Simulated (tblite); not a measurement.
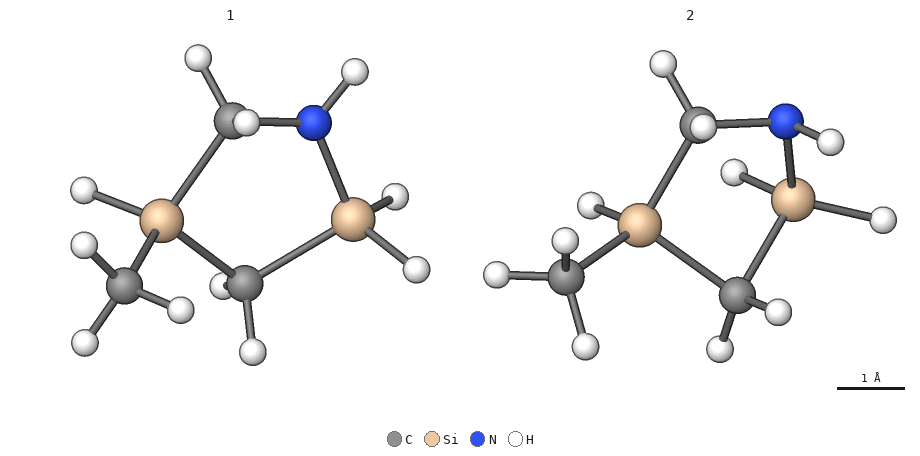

Two geometries of C3H11NSi2, drawn at one scale. One is the start of a relaxation, the other its converged end. Style: ball-and-stick. Shown from a free direction.

Computed with GFN2-xTB geometry optimisation, gas phase (tblite 0.8.0). 

> Which one is relaxed?

Structure 1 is the relaxed one. Over 203 geometry steps the energy falls by 95.2 kJ/mol. The atom that moves furthest after the best rigid fit is an H atom (1.87 Å). By element the largest moves are H 1.87 Å, C 0.81 Å, Si 0.58 Å, N 0.32 Å. Among the contacts that change: Si–Si 2.715 → 3.028 Å, C–Si 1.827 → 1.918 Å, N–Si 1.786 → 1.712 Å, C–Si 1.841 → 1.900 Å. Among the angles between lasting bonds that change: Si–N–H 106.2° → 120.9°, Si–C–Si 92.4° → 105.6°, C–N–Si 109.3° → 121.5°. Groups turn about C–Si by about 65°, C–Si by about 65°, C–Si by about 55°.
